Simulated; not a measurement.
# Run report: CH$_{8}$AsNSi, single-point calculation

CH$_{8}$AsNSi, multiplicity 2, set up with UKS BLYP-d3bjatm/def2-TZVP.

The geometry comes from this level: PBE0-D4/def2-TZVP.

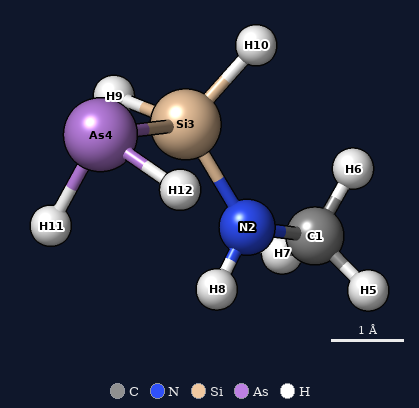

Figure 1. The input geometry (ball-and-stick view, seen at a tilt; atoms are numbered from 1 in the order of the input). Bond lengths as drawn: As–H 1.52 Å, As–Si 2.36 Å, C–H 1.09 to 1.10 Å, C–N 1.45 Å, H–N 1.01 Å, H–Si 1.49 to 1.50 Å and N–Si 1.72 Å.

### Input file
```yaml
crystal:
  periodic: [false, false, false]
  atoms:
    - {symbol: C, position_ang: [-1.355076, 1.292268, 0.474410]}
    - {symbol: N, position_ang: [-0.495038, 0.357980, -0.221987]}
    - {symbol: Si, position_ang: [0.728270, -0.554227, 0.560946]}
    - {symbol: As, position_ang: [2.088219, -1.703136, -0.988080]}
    - {symbol: H, position_ang: [-1.706922, 2.075550, -0.202943]}
    - {symbol: H, position_ang: [-0.788778, 1.785815, 1.268590]}
    - {symbol: H, position_ang: [-2.232276, 0.822808, 0.938542]}
    - {symbol: H, position_ang: [-0.903564, -0.027689, -1.058099]}
    - {symbol: H, position_ang: [0.238549, -1.597666, 1.515434]}
    - {symbol: H, position_ang: [1.560374, 0.391257, 1.354211]}
    - {symbol: H, position_ang: [0.873796, -2.357464, -1.636284]}
    - {symbol: H, position_ang: [2.069445, -0.540796, -1.970737]}
basis:
  gaussian: {orbitals: def2-TZVP}
magnetization: {spin_polarized: true, initial_magnetization: 1}
hamiltonian: {xc: {name: BLYP}, dispersion: d3bjatm}
```

Machine: 4 threads of Arm Neoverse V1, 23 GiB of memory available, shared host.

Command:
```bash
dft run in.yaml --threads 4 --pin off --events-out ev --progress --plain --max-ram 10444MiB
```

### The program's output
```
Error: a molecule whose nuclei and cores have a total charge of 68 cannot have a net charge of 0 together with 1 unpaired electrons
```

### What the run reported

```csv
quantity,value
outcome,refused by the program
```

This input holds a deliberate fault: the charge and multiplicity don't fit the number of electrons. The program refused the input: “a molecule whose nuclei and cores have a total charge of 68 cannot have a net charge of 0 together with 1 unpaired electrons”

Run time: the run behind this (12 atoms in its input) lasted 0.05 s of wall time on 4 threads of Arm Neoverse V1. The machine was shared, and the program was a development build.
